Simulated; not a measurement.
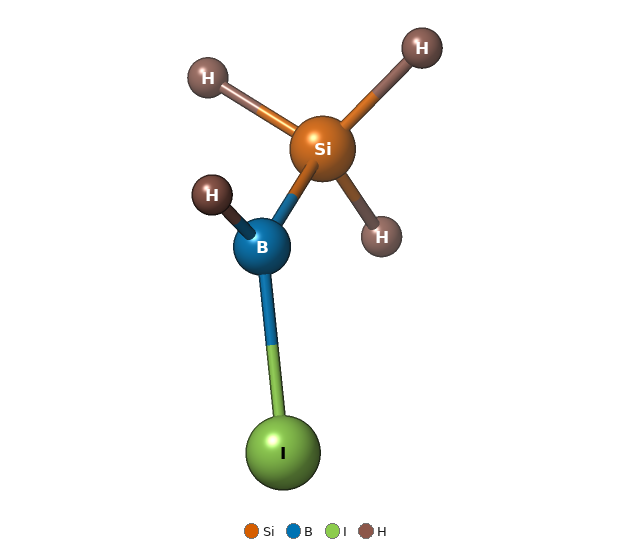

Figure made from data computed with an electronic-structure code.

Rendered structure (ball-and-stick style).

Count the atoms of each element.

BH₄ISi, 7 atoms: 1 boron, 4 hydrogen, 1 iodine and 1 silicon.

How many sets of symmetry-equivalent atoms are there?

6: 1 Si, 1 B, 1 I, 2 H, 1 H, 1 H.

Count the bonded pairs by element.

3 Si–H, 1 B–Si, 1 B–I, 1 B–H.

Give a SMILES string for it.

[SiH3]BI

Describe its rings.

It has no ring.

The PBE0-D4/def2-TZVP relaxation behind this (7 atoms in its input) took 98 s on 2 threads of Arm Neoverse V1. The host was shared, so the time is rough. The program was a development build.
